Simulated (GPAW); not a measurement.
# Work function of a 8-layer slab of Ba(100) at several levels

Wanted: work functions and dipole of a 8-layer slab of Ba(100), with the cost of each level.

Method: GPAW, PAW setups; slab in vacuum, relaxation, in the first sound run; inputs show where later runs differ, in GPAW 26.7.0.

**1. The starting structure**

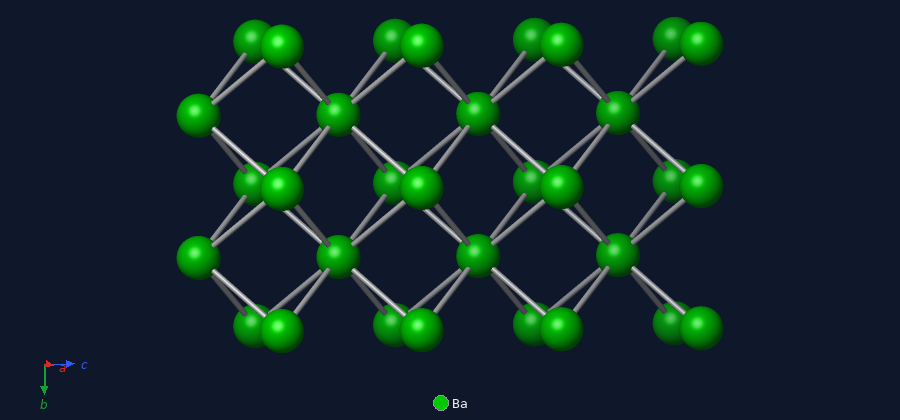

The starting structure, seen from the side, with the c axis across the page (barium green). 1×2×1 cells are drawn. Some periodic images of atoms are drawn too.

The cell holds 8 atoms: 8 Ba. Its edges and angles: a = 5.020 Å, b = 5.020 Å, c = 35.570 Å, α = 90.0°, β = 90.0°, γ = 90.0°. Vacuum lies along c.

**2. Relaxation**

Forces are removed first; all later runs use this geometry. The lowest 4 atoms are held at bulk positions and keep their forces.

Input file run.py:

```python
import json
import numpy as np
from ase import Atoms
from ase.constraints import FixAtoms
from ase.optimize import BFGS
from gpaw import GPAW, PW

slab = Atoms(
    ['Ba', 'Ba', 'Ba', 'Ba', 'Ba', 'Ba', 'Ba', 'Ba'],
    positions=[
        [2.51000, 2.51000, 9.00000],
        [0.00000, 0.00000, 11.51000],
        [2.51000, 2.51000, 14.02000],
        [0.00000, 0.00000, 16.53000],
        [2.51000, 2.51000, 19.04000],
        [0.00000, 0.00000, 21.55000],
        [2.51000, 2.51000, 24.06000],
        [0.00000, 0.00000, 26.57000]],
    cell=[[5.02, 0.0, 0.0], [0.0, 5.02, 0.0], [0.0, 0.0, 35.57]],
    pbc=[True, True, False])

slab.calc = GPAW(mode=PW(400), xc='PBE', kpts={'size': (6, 6, 1), 'gamma': True},
                 occupations={'name': 'fermi-dirac', 'width': 0.1}, nbands='160%',
                 convergence={'density': 1e-05}, maxiter=200,
                 poissonsolver={'dipolelayer': 'xy'},
                 symmetry={'tolerance': 1e-3, 'extra_ids': [1, 1, 1, 1, 0, 0, 0, 0]}, txt='slab.txt')
result = {}
slab.set_constraint(FixAtoms([0, 1, 2, 3]))
path = []
opt = BFGS(slab, maxstep=0.2)
opt.attach(lambda: path.append((slab.get_potential_energy(), slab.positions.tolist(), slab.get_forces().tolist())))
result['relaxed'] = bool(opt.run(fmax=0.03, steps=40))
result['path'] = path
energy = slab.get_potential_energy()
fermi = slab.calc.get_fermi_level()
v = slab.calc.get_electrostatic_potential().mean((0, 1)) - fermi
n = slab.calc.get_pseudo_density().mean((0, 1))
L = slab.cell[2, 2]
z = np.arange(len(v)) * L / len(v)
low, high = slab.positions[:, 2].min(), slab.positions[:, 2].max()
below, above = np.interp([low - 6.8, high + 6.8], z, v)
slopes = [np.interp(x, z, np.gradient(v, z)) for x in (low - 6.8, high + 6.8)]
eps = np.array([[slab.calc.get_eigenvalues(k, s) for k in range(len(slab.calc.get_ibz_k_points()))]
                for s in range(slab.calc.get_number_of_spins())]) - fermi
top, bottom = eps[eps < 0].max(), eps[eps > 0].min()
dipole = slab.get_dipole_moment()[2]
print(f'energy {energy:.4f} eV, Fermi level {fermi:.4f} eV, dipole {dipole:.5f} e A')
print(f'potential 6.8 A off the faces, from the Fermi level: lower {below:.4f} eV, upper {above:.4f} eV')
print(f'slope of the potential there: lower {slopes[0]:.5f}, upper {slopes[1]:.5f} eV/A')
print(f'nearest levels on the mesh: {top:.4f} and {bottom:.4f} eV')
print('magnetic moment', round(slab.get_magnetic_moment(), 3))
result.update(energy=energy, fermi=fermi, dipole=dipole, below=below, above=above, slopes=slopes, edges=[top, bottom],
              z=z.tolist(), v=v.tolist(), n=n.tolist(), positions=slab.positions.tolist(),
              forces=slab.get_forces(apply_constraint=False).tolist(), moments=slab.get_magnetic_moments().tolist())
json.dump(result, open('result.json', 'w'))
```

Command:

```
$ OMP_NUM_THREADS=1 OPENBLAS_NUM_THREADS=1 python run.py
```

Log:

```text
Step          Energy          fmax
BFGS:    0      -14.107667        0.116254
BFGS:    1      -14.108004        0.113519
BFGS:    2      -14.113445        0.019993
energy -13.9020 eV, Fermi level 1.8701 eV, dipole 0.00061 e A
potential 6.8 A off the faces, from the Fermi level: lower 2.3609 eV, upper 2.3566 eV
slope of the potential there: lower -0.00024, upper 0.00025 eV/A
nearest levels on the mesh: -0.0284 and 0.0444 eV
magnetic moment 0.0
```

The job ended after 23 min (1 thread of Arm Neoverse V2, shared host; peak memory 0.55 GiB).

Relaxation path:

| step | energy less that of the first step (eV) | largest force (eV/Å) |
| --- | --- | --- |
| 1 | 0.0000 | 0.1163 |
| 2 | -0.0003 | 0.1135 |
| 3 | -0.0059 | 0.0200 |

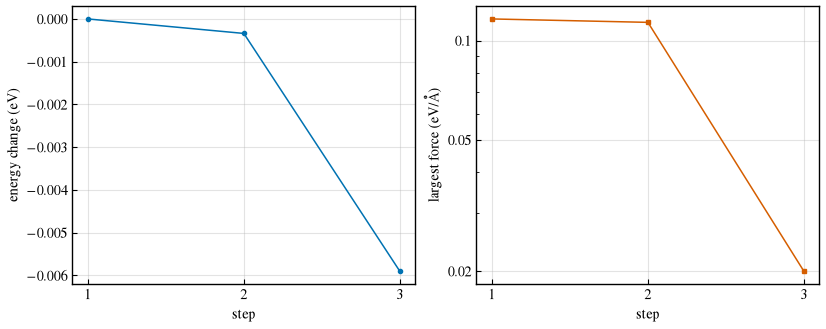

Energy and largest force along the relaxation.

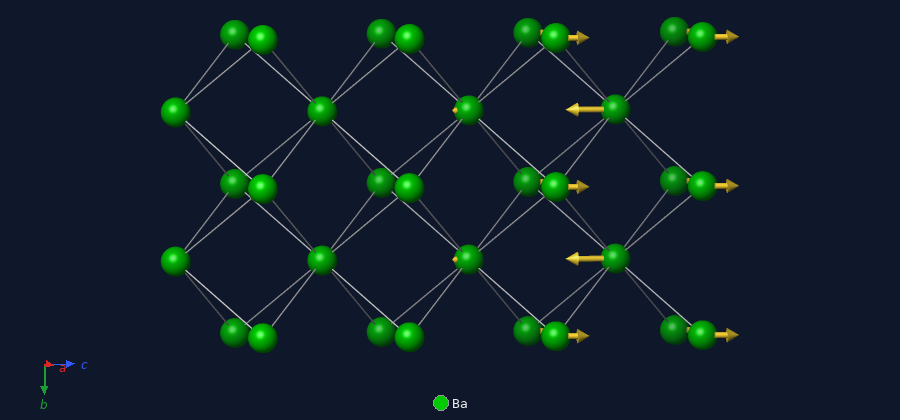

Displacements in the relaxation, exaggerated; the longest in the cell stands for 0.06 Å. 1×2×1 cells are drawn. Some periodic images of atoms are drawn too.

The atoms that moved most (Å):

| atom | dx | dy | dz | length |
| --- | --- | --- | --- | --- |
| Ba7 | 0.000 | 0.000 | -0.056 | 0.056 |
| Ba8 | 0.000 | 0.000 | 0.036 | 0.036 |
| Ba6 | 0.000 | 0.000 | 0.032 | 0.032 |
| Ba5 | 0.000 | 0.000 | -0.007 | 0.007 |

The relaxed structure:

```
Ba
1.0
     5.02000    0.00000    0.00000
     0.00000    5.02000    0.00000
     0.00000    0.00000   35.57000
Ba
8
Direct
  0.50000 0.50000 0.25302
  0.00000 0.00000 0.32359
  0.50000 0.50000 0.39415
  0.00000 0.00000 0.46472
  0.50000 0.50000 0.53509
  0.00000 0.00000 0.60673
  0.50000 0.50000 0.67484
  0.00000 0.00000 0.74798
```

This step gave:

| Item | Value |
| --- | --- |
| dipole along the normal | 6.09e-4 e·Å |
| levels nearest the Fermi level on the mesh | -0.02842, 0.04444 eV from the Fermi level |
| upper work function | 2.357 eV |
| lower work function | 2.361 eV |

The electrostatic potential energy of an electron (without an applied field's), less the Fermi level, planar mean oscillates, so the rows of the table below give means over windows of 2.54 Å about each position, cut where the curve ends. Its maxima inside the range that stand out by 2 % of the span (Å: eV): 10.3: -0.645, 12.8: -0.585, 15.4: -0.617, 17.8: -0.619, 20.3: -0.435, 22.8: -0.907, 25.3: -0.330. Its minima: 9.0: -12.2, 11.5: -11.7, 14.0: -11.8, 16.5: -11.9, 19.1: -11.8, 21.6: -11.9, 24.0: -11.7, 26.6: -12.2.

The electrostatic potential energy of an electron (without an applied field's), less the Fermi level, planar mean by z; means over each step:

| z (Å) | electrostatic potential energy of an electron (without an applied field's), less the Fermi level, planar mean (eV) |
| --- | --- |
| 1.27 | 2.36 |
| 3.81 | 2.36 |
| 6.35 | 1.99 |
| 8.89 | -4.98 |
| 11.43 | -4.89 |
| 13.97 | -4.96 |
| 16.51 | -4.96 |
| 19.05 | -4.94 |
| 21.59 | -5.00 |
| 24.13 | -4.86 |
| 26.67 | -4.99 |
| 29.21 | 1.95 |
| 31.75 | 2.35 |
| 34.29 | 2.36 |

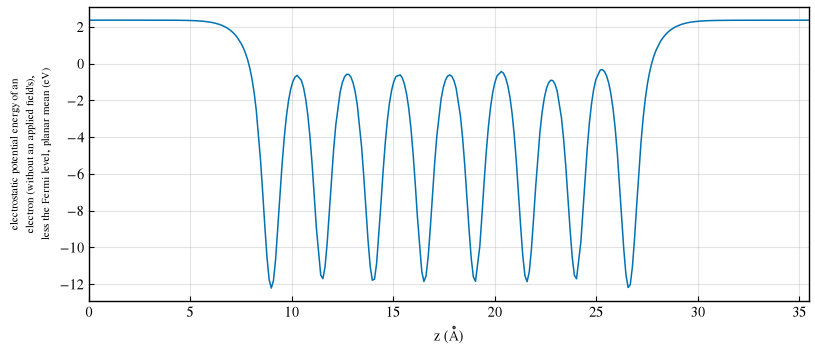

Electrostatic potential energy of an electron (without an applied field's), less the Fermi level, planar mean against z.

The pseudo valence density, planar mean oscillates, so the rows of the table below give means over windows of 2.5 Å about each position, cut where the curve ends. Its first 14 maxima inside the range that stand out by 2 % of the span (Å: e/Å³): 8.7: 0.210, 9.3: 0.214, 11.2: 0.215, 11.9: 0.220, 13.6: 0.216, 14.4: 0.220, 16.1: 0.219, 16.9: 0.220, 18.6: 0.220, 19.5: 0.218, 21.2: 0.220, 22.0: 0.219, 23.7: 0.215, 24.3: 0.220. Its first 14 minima: 8.9: 0.181, 10.2: 0.0751, 11.4: 0.185, 12.7: 0.0727, 14.0: 0.182, 15.2: 0.0724, 16.5: 0.181, 17.8: 0.0727, 19.1: 0.180, 20.3: 0.0690, 21.6: 0.181, 22.9: 0.0817, 23.9: 0.185, 25.4: 0.0678.

The pseudo valence density, planar mean by z; means over each step:

| z (Å) | pseudo valence density, planar mean (e/Å³) |
| --- | --- |
| 2.5 | 8.9e-6 |
| 5.0 | 6.3e-4 |
| 7.5 | 0.0600 |
| 10.0 | 0.157 |
| 12.5 | 0.158 |
| 15.0 | 0.158 |
| 17.5 | 0.158 |
| 20.0 | 0.155 |
| 22.5 | 0.164 |
| 25.0 | 0.151 |
| 27.5 | 0.105 |
| 30.0 | 0.00162 |
| 32.5 | 2.7e-5 |
| 35.0 | 4.4e-7 |

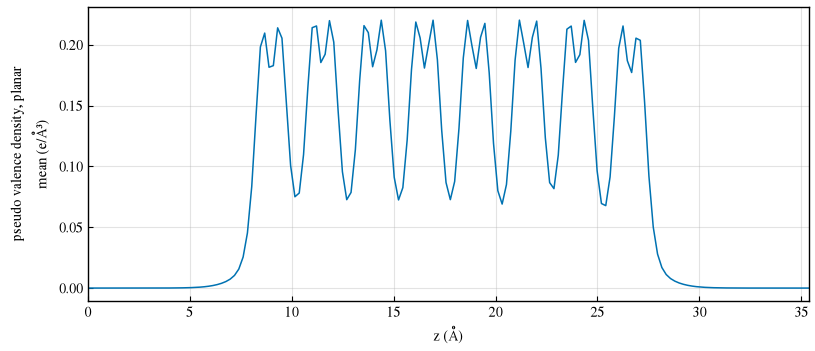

Pseudo valence density, planar mean against z.

The relaxation lowered the energy of the cell by 0.00590 eV (energies extrapolated to zero smearing; the optimiser's log prints free energies). The largest force left on a free atom is 0.020 eV/Å.

**3. The slab's potential**

With the geometry fixed, the planar mean of the potential gives the vacuum level on each side.

This step: GPAW, PAW setups; slab in vacuum (GPAW 26.7.0).

Changes to run.py since step 2:

```diff
@@ -3,4 +3,2 @@
 from ase import Atoms
-from ase.constraints import FixAtoms
-from ase.optimize import BFGS
 from gpaw import GPAW, PW
@@ -14,6 +12,6 @@
         [0.00000, 0.00000, 16.53000],
-        [2.51000, 2.51000, 19.04000],
-        [0.00000, 0.00000, 21.55000],
-        [2.51000, 2.51000, 24.06000],
-        [0.00000, 0.00000, 26.57000]],
+        [2.51000, 2.51000, 19.03308],
+        [0.00000, -0.00000, 21.58152],
+        [2.51000, 2.51000, 24.00419],
+        [-0.00000, 0.00000, 26.60580]],
     cell=[[5.02, 0.0, 0.0], [0.0, 5.02, 0.0], [0.0, 0.0, 35.57]],
@@ -25,10 +23,4 @@
                  poissonsolver={'dipolelayer': 'xy'},
-                 symmetry={'tolerance': 1e-3, 'extra_ids': [1, 1, 1, 1, 0, 0, 0, 0]}, txt='slab.txt')
+                 symmetry={'tolerance': 1e-3}, txt='slab.txt')
 result = {}
-slab.set_constraint(FixAtoms([0, 1, 2, 3]))
-path = []
-opt = BFGS(slab, maxstep=0.2)
-opt.attach(lambda: path.append((slab.get_potential_energy(), slab.positions.tolist(), slab.get_forces().tolist())))
-result['relaxed'] = bool(opt.run(fmax=0.03, steps=40))
-result['path'] = path
 energy = slab.get_potential_energy()
```

Log:

```text
energy -13.9020 eV, Fermi level 1.8702 eV, dipole 0.00059 e A
potential 6.8 A off the faces, from the Fermi level: lower 2.3608 eV, upper 2.3566 eV
slope of the potential there: lower -0.00024, upper 0.00025 eV/A
nearest levels on the mesh: -0.0284 and 0.0444 eV
magnetic moment 0.0
```

It took 12 min on 1 thread; peak memory 0.54 GiB.

Numbers from this step:

| Quantity | Value |
| --- | --- |
| dipole along the normal | 5.93e-4 e·Å |
| levels nearest the Fermi level on the mesh | -0.02842, 0.04445 eV from the Fermi level |

The electrostatic potential energy of an electron (without an applied field's), less the Fermi level, planar mean oscillates, so the rows of the table below give means over windows of 2.54 Å about each position, cut where the curve ends. Its maxima inside the range that stand out by 2 % of the span (Å: eV): 10.3: -0.645, 12.8: -0.585, 15.4: -0.617, 17.8: -0.619, 20.3: -0.435, 22.8: -0.907, 25.3: -0.330. Its minima: 9.0: -12.2, 11.5: -11.7, 14.0: -11.8, 16.5: -11.9, 19.1: -11.8, 21.6: -11.9, 24.0: -11.7, 26.6: -12.2.

The electrostatic potential energy of an electron (without an applied field's), less the Fermi level, planar mean by z; means over each step:

(Unchanged from step 2.)

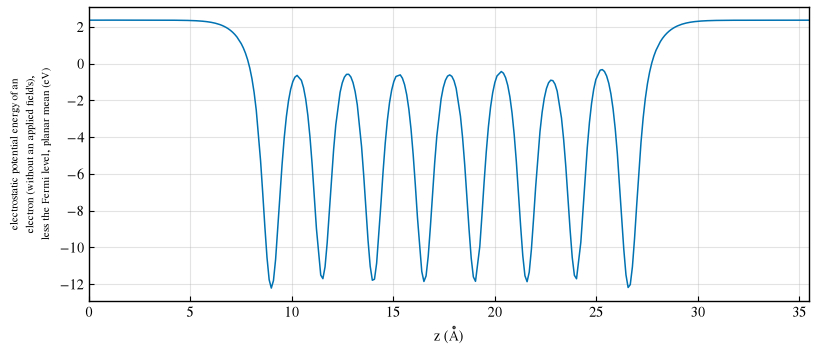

Electrostatic potential energy of an electron (without an applied field's), less the Fermi level, planar mean, plotted against z.

The pseudo valence density, planar mean oscillates, so the rows of the table below give means over windows of 5 Å about each position, cut where the curve ends. Its first 14 maxima inside the range that stand out by 2 % of the span (Å: e/Å³): 8.7: 0.210, 9.3: 0.214, 11.2: 0.215, 11.9: 0.220, 13.6: 0.216, 14.4: 0.220, 16.1: 0.219, 16.9: 0.220, 18.6: 0.220, 19.5: 0.218, 21.2: 0.220, 22.0: 0.219, 23.7: 0.215, 24.3: 0.220. Its first 14 minima: 8.9: 0.181, 10.2: 0.0751, 11.4: 0.185, 12.7: 0.0727, 14.0: 0.182, 15.2: 0.0724, 16.5: 0.181, 17.8: 0.0727, 19.1: 0.180, 20.3: 0.0690, 21.6: 0.181, 22.9: 0.0817, 23.9: 0.185, 25.4: 0.0678.

The pseudo valence density, planar mean by z; means over each step:

| z (Å) | pseudo valence density, planar mean (e/Å³) |
| --- | --- |
| 0 | 9.3e-7 |
| 5 | 0.00227 |
| 10 | 0.152 |
| 15 | 0.158 |
| 20 | 0.158 |
| 25 | 0.156 |
| 30 | 0.00825 |
| 35 | 2.5e-6 |

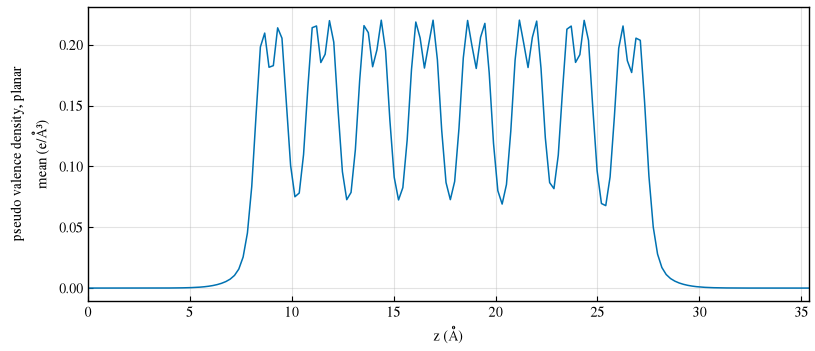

Pseudo valence density, planar mean against z.

Force by atom:

| atom | x (eV/Å) | y (eV/Å) | z (eV/Å) | size |
| --- | --- | --- | --- | --- |
| Ba1 | 0.000 | 0.000 | -0.075 | 0.075 |
| Ba2 | 0.000 | 0.000 | 0.117 | 0.117 |
| Ba3 | 0.000 | 0.000 | -0.064 | 0.064 |
| Ba4 | 0.000 | 0.000 | 0.004 | 0.004 |
| Ba5 | 0.000 | 0.000 | 0.020 | 0.020 |
| Ba6 | 0.000 | 0.000 | -0.011 | 0.011 |
| Ba7 | 0.000 | 0.000 | -0.003 | 0.003 |
| Ba8 | 0.000 | 0.000 | 0.012 | 0.012 |

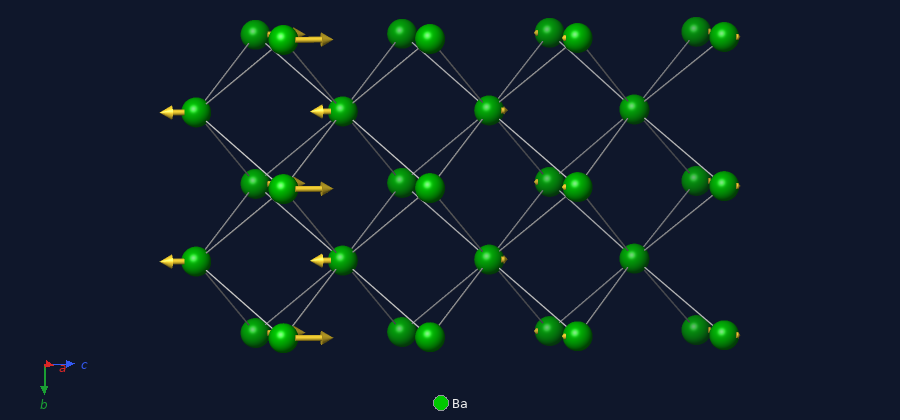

Force as arrows, the longest 0.117 eV/Å. 1×2×1 cells are drawn. Some periodic images of atoms are drawn too.

The potential is flat to 2.5e-4 eV/Å where it is read, so the vacuum is wide enough.

(Continued in part 2 of 3.)

[Logs are printed without paths, hosts, clocks, repeated set-up lines and the standing remarks that a program may print on its own settings, such as how far it seeks lower states.]

[Hosts, paths, dates, database ids (printed as entryN), source tags and the programs' standing remarks are cut or masked in the printed files.]
